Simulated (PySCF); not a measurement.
C₆H₁₆N₂Si (SMILES C[Si](C)(C)N1CCCN1)

Input file:

```
{"job": {"kind": "nmr", "xc": "PBE0", "basis": "pcSseg-1"}, "charge": 0, "multiplicity": 1}
C     -1.911431     1.158790    -1.395701
Si    -1.124179     0.117065    -0.017374
C     -1.241348    -1.740768    -0.473491
C     -1.985899     0.384125     1.661144
N      0.482328     0.760020     0.169363
C      1.412099     0.350416     1.207230
C      2.440258    -0.546825     0.490376
C      2.166161    -0.246397    -1.001941
N      1.242662     0.884475    -1.024380
H     -2.905579     0.796830    -1.635104
H     -1.312947     1.119454    -2.298794
H     -1.998619     2.199656    -1.103944
H     -0.692179    -2.360732     0.230679
H     -0.832998    -1.927137    -1.462901
H     -2.270219    -2.087992    -0.476994
H     -3.058363     0.253881     1.564107
H     -1.808113     1.385125     2.039812
H     -1.641403    -0.319573     2.412526
H      1.906211     1.243071     1.614163
H      0.889301    -0.155485     2.014323
H      2.272451    -1.598555     0.713908
H      3.460023    -0.290439     0.773997
H      3.069007    -0.018900    -1.567441
H      1.658313    -1.091593    -1.472347
H      1.773527     1.755633    -0.952079
```

Run with:

```sh
OMP_NUM_THREADS=1 python probes_run.py task.json out
```

Geometry: GFN2-xTB.

Theory: PySCF, PBE0/pcSseg-1, SCF density, gas phase, non-relativistic.

**What will maps of the electron density and electron localisation function show?**

C–N (1.45 Å): the density is about 1.9 e/Å³ at the midpoint; the ELF peaks at about 0.90 between the atoms: a shared electron pair.
Si–N (1.74 Å): ρ at the midpoint is about 1.1 e/Å³; the ELF peaks at about 0.90 between the atoms (a shared but strongly polarised pair).
C–Si (1.90 Å): the density is about 0.93 e/Å³ at the midpoint; the ELF peaks at about 0.95 between the atoms (a covalent bond).

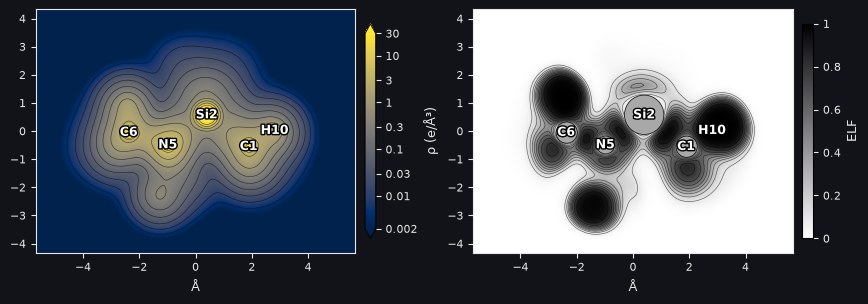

Computed electron density and electron localisation function on the plane of atoms Si2, N5 and C6, in this order. Grey discs cover the atomic cores in the ELF map. 

Run time: the PBE0/pcSseg-1 NMR shielding run behind this (25 atoms in its input) took 72 s of wall time on one thread of Arm Neoverse V1, with a peak memory of 1.1 GiB. The host was shared, so the time is rough.
